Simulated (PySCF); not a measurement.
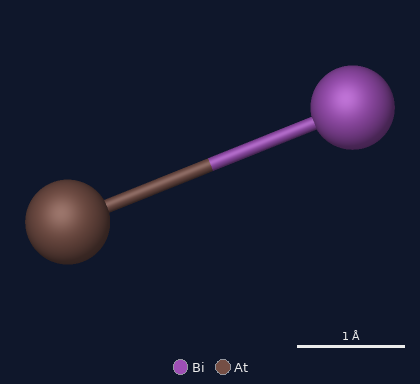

A diatomic species, drawn at its TPSSh/def2-SVP (UKS) bond length. Charge 0, triplet. Singly occupied orbitals: π↑↑. Program: PySCF 2.14.0; Bi def2-SVP with ECP60, At def2-SVP with ECP60; scalar-relativistic core potentials.

Give the equilibrium distance, the harmonic wavenumber and the dissociation energy to ground-configuration atoms with CCSD(T)/def2-SVP (UHF); CCSD/def2-SVP (UHF); HF/def2-SVP (UHF); MP2/def2-SVP (UHF); PBE/def2-SVP (UKS); PBEsol/def2-SVP (UKS); SCS-MP2/def2-SVP (UHF); TPSSh/def2-SVP (UKS); r2SCAN/def2-SVP (UKS).

The species is BiAt.

```
                 level  r_e (Å)  ω_e (cm⁻¹)  D_e (eV)
CCSD(T)/def2-SVP (UHF)    2.937         140      1.57
   CCSD/def2-SVP (UHF)    2.936         140      1.48
     HF/def2-SVP (UHF)    2.941         133      0.70
    MP2/def2-SVP (UHF)    2.905         155      1.59
    PBE/def2-SVP (UKS)    2.902         144      2.31
 PBEsol/def2-SVP (UKS)    2.872         149      2.50
SCS-MP2/def2-SVP (UHF)    2.914         155      1.51
  TPSSh/def2-SVP (UKS)    2.892         146      2.18
 r2SCAN/def2-SVP (UKS)    2.892         147      2.08
```
